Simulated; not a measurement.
Run report: LiSi2, single-point calculation

System: LiSi2 (P6₃/mmc, 6 atoms in the cell).
Method: DFT, PBE, plane waves, norm-conserving potentials, no spin polarisation.

The structure was made by a generator, so it may or may not be a known phase.

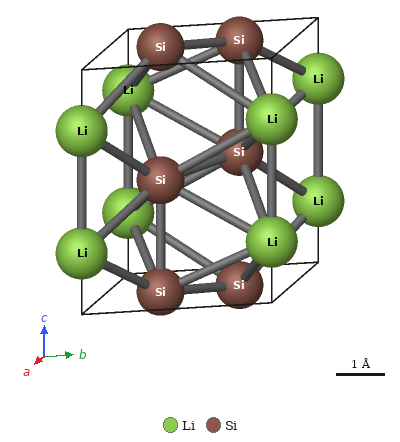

Figure 1. The structure (ball-and-stick view of the cell of the calculation, seen slightly off an axis).

**Results in brief**

- outcome: converged
- space group (tolerance 0.01 Å): P6₃/mmc (194)
- electrons treated: 22
- free energy: −852.7102 eV
- Fermi energy: 8.421 eV
- gap on the k-point mesh: none (metallic)
- pressure: 6.85 GPa
- largest force (length of the vector): 0.005 eV/Å
- hardware: 4 threads of AMD EPYC (Zen 5), 192 GiB of memory available, shared host
- wall time: 3.6 s (CPU time 14 s)
- peak memory: 0.71 GiB

**Notes**

Settings chosen away from the usual ones: hamiltonian.pseudopotentials set to {"kind": "nc", "accuracy": "standard"}; scf.eigensolver.kind set to davidson; basis.ecutwfc removed. The cell is under a pressure of 6.8 GPa at this level, so it is not at its equilibrium volume.

**Input file**
```yaml
crystal:
  lattice:
    - [4.2087364382, -2.84e-08, 0.0]
    - [-2.1043681945, 3.6448726875, 0.0]
    - [0.0, 0.0, 5.3156624316]
  atoms:
    - { symbol: Li, position: [0.0, 0.0, 0.25] }
    - { symbol: Li, position: [0.0, 0.0, 0.75] }
    - { symbol: Si, position: [0.6666666667, 0.3333333333, 0.0221767163] }
    - { symbol: Si, position: [0.3333333333, 0.6666666667, 0.5221767163] }
    - { symbol: Si, position: [0.6666666667, 0.3333333333, 0.4778232837] }
    - { symbol: Si, position: [0.3333333333, 0.6666666667, 0.9778232837] }
kpoints:
  mp_grid: { grid: [12, 12, 8] }
hamiltonian:
  xc: pbe
  pseudopotentials: { kind: nc, accuracy: standard }
scf:
  occupations: { method: gaussian, width: 0.1 }
  eigensolver: { kind: davidson }
output:
  forces: true
  eigenvalues: true
  stress: true
```

Command:
```bash
dft run input.yaml --threads 4 --pin off --max-ram 8192MiB --backend cpu --events-out ev --progress --plain --runs-dir out
```

**Output**
```
Engine: dft, x86_64-unknown-linux-gnu
Pseudopotentials: kind: nc
Pseudopotential: Li, nc, valence charge 3, recommended cutoff 1006.821291 eV (normal), Li.nc.paw (PseudoDojo's, or run here from an input of PseudoDojo's; its table is named by hamiltonian.pseudopotentials.accuracy)
Pseudopotential: Si, nc, valence charge 4, recommended cutoff 489.804952 eV (normal), Si.nc.paw (PseudoDojo's, or run here from an input of PseudoDojo's; its table is named by hamiltonian.pseudopotentials.accuracy)
Functional definition: PBE
  parameter kappa = 0.804
  parameter beta = 0.06672455060314922
  exchange = pbe_x(kappa = kappa, mu = beta*pi^2/3)
  correlation = pbe_c(beta = beta)
Crystal: 6 atoms, lattice volume = 81.544 Å³
Basis set: ecut = 1006.821291 eV, 5931 PW (Γ), exchange–correlation on 90×90×120 points (8 copies of the dense FFT grid, shifted against one another)
Bands: 17, of which v1, the nominal top of the filled ones, is band 11 counted from 1 (10 counted from 0)
Symmetry: 24 space group operations
Space group: P63/mmc (ITA 194), of the structure as read, at distance tolerance 4.3e-5 Å
k-points: 95 of 1152
Non-local potential: Li, projectors of the file, l = 0: 2, l = 1: 2
Non-local potential: Si, projectors of the file, l = 0: 2, l = 1: 2, l = 2: 2
Initial density: superposition of atomic densities (chi_scale 0.1, normalization cell, long waves kept (reshape's long-wave potential 0.00 eV rms))
Initial wavefunctions: pseudopotential atomic-orbital guess
Functional: x = pbe(κ = 0.804, μ = 0.2195149727645171), c = pbe(β = 0.06672455060314922)
SCF iter   1: F=—  HF=-852.783692 eV  |F-HF|=—  |Δ(HF+E_count)|=         —  Δρ=2.77e-2  dr2=4.81e-1  ethr=1.00e-1  ⟨swp⟩=5.9  Hψ=5900  notcnv=0
preconditioner: auto → Kerker (q_TF=auto, 2.193 Å⁻¹)  [metal: Δε(μ)=0.033 eV  Ē_g=8.190 eV  σ=0.100 eV  W_gap=0.18  n_scr=20 (ndim 8)  ℏωp=17.4 eV  f_vac=0.000  D(μ)=1.39/eV (n_scr^D=8)]
SCF iter   2: F=—  HF=-852.747430 eV  |F-HF|=—  |Δ(HF+E_count)|=   3.63e-2  Δρ=1.62e-2  dr2=1.64e-1  ethr=2.18e-3  ⟨swp⟩=4.0  Hψ=3963  notcnv=0  defer=8
iter 3 solved again at ethr=3.77e-6 eV; its pass at ethr=7.46e-4 eV (dr2=8.29e-4 eV) is discarded
SCF iter   3: F=—  HF=-852.710273 eV  |F-HF|=—  |Δ(HF+E_count)|=   3.72e-2  Δρ=1.68e-3  dr2=1.05e-3  ethr=3.77e-6  ⟨swp⟩=4.5  Hψ=8328  notcnv=0  defer=5
SCF iter   4: F=—  HF=-852.710161 eV  |F-HF|=—  |Δ(HF+E_count)|=   1.12e-4  Δρ=2.80e-4  dr2=4.13e-5  ethr=3.77e-6  ⟨swp⟩=2.0  Hψ=2716  notcnv=0  defer=3
SCF iter   5: F=—  HF=-852.710160 eV  |F-HF|=—  |Δ(HF+E_count)|=   8.64e-7  Δρ=1.28e-4  dr2=8.72e-6  ethr=1.88e-7  ⟨swp⟩=3.2  Hψ=3494  notcnv=0  defer=1
SCF iter   6: F=—  HF=-852.710158 eV  |F-HF|=—  |Δ(HF+E_count)|=   2.39e-6  Δρ=1.77e-5  dr2=2.97e-7  ethr=3.96e-8  ⟨swp⟩=2.9  Hψ=2832  notcnv=0  defer=3
SCF iter   7: F=-852.710158 eV  HF=-852.710158 eV  |F-HF|=5.04e-9  |Δ(HF+E_count)|=   1.50e-8  Δρ=4.64e-6  dr2=1.69e-8  ethr=1.35e-9  ⟨swp⟩=3.5  Hψ=3607  notcnv=0  defer=1
the search or the solves at the SCF's close seem to have found levels that the self-consistency loop had missed (the run counts 5). By its estimate they hold under 1e-12 electrons; where the run keeps them, the occupations were computed again with them
SCF 1 converged in 7 iterations: F = -852.710158 eV  dr2 = 1.69e-8
  Residual-converged pass: ⟨swp⟩=3.7  Hψ=4005  notcnv=0  max |occ|·‖R‖ = 6.6e-6 eV (tolerance 6.7e-6 eV)  dr2=1.66e-8  max |Δocc| = 2.7e-8
SCF converged after 7 iterations
Free energy (F): -852.710158 eV
Harris-Foulkes:  -852.710158 eV  (|F-HF|=5.04e-9)
Internal energy: -852.703659 eV  (E = F + TS)
E sigma→0 (E₀):  -852.706908 eV
Entropy (-TS):   -0.006499 eV (-1.083 meV/atom)
Fermi energy:    8.421266 eV
--- Per-component energies (eV) ---
  E_band       = -95.812193
  E_kinetic    = 459.238979
  E_local      = -241.030816  (includes V_loc(G=0)·N_el)
  E_nonlocal   = -190.101020
  E_hartree    = 88.070421
  E_xc         = -264.441125
  E_vxc        = -300.060859  (∫ρ·V_xc dr)
  E_ewald      = -704.440099
  E_smearing   = -0.006499  (= −TS)
  E_closure    = -0.000000  (closes the sum)
  Σ components = -852.710158   (vs F -852.710158, Δ=0.00e0)
--- Forces (eV/Å), atoms counted from 1 ---
  atom   1  Li    -0.00000000     0.00000000     0.00000000
  atom   2  Li    -0.00000000    -0.00000000     0.00000000
  atom   3  Si     0.00000000     0.00000000    -0.00480927
  atom   4  Si    -0.00000000    -0.00000000    -0.00480927
  atom   5  Si     0.00000000     0.00000000     0.00480927
  atom   6  Si    -0.00000000    -0.00000000     0.00480927
  max |Σ_I F_I| component: 1.10e-16 eV/Å
--- Stress (GPa, compression-positive) ---
        6.854093       0.000000       0.000000
        0.000000       6.854093       0.000000
        0.000000       0.000000       6.831233
  P = ⅓ Tr σ = 6.8465 GPa (68.465 kbar)
--- Band table (eV; the first three rows and the last of 95) ---
  k-point 0: bands = ["-38.0123", "-37.9831", "-4.3523", "-0.5945", "1.7443", "4.8683", "4.8683", "5.1259", "7.2764", "7.2764", "7.8317", "7.8317", "8.6515", "10.5678", "11.2848", "11.2848", "12.6027"]
  k-point 1: bands = ["-38.0112", "-37.9842", "-4.2776", "-1.0170", "2.2857", "4.9361", "4.9361", "5.2238", "7.3147", "7.3147", "7.6489", "7.6489", "8.1724", "10.8167", "10.8167", "10.9622", "12.4329"]
  k-point 2: bands = ["-38.0081", "-37.9874", "-4.0542", "-1.7836", "3.3878", "5.1380", "5.1380", "5.5357", "7.0246", "7.0246", "7.3340", "7.6555", "7.6555", "9.9956", "9.9956", "10.2915", "12.7256"]
  k-point 94: bands = ["-37.9973", "-37.9973", "-0.9557", "-0.9557", "-0.2644", "-0.2644", "3.0287", "3.0287", "8.2604", "8.2604", "9.9486", "9.9486", "11.0703", "11.0703", "11.8116", "11.8116", "12.0037"]
```
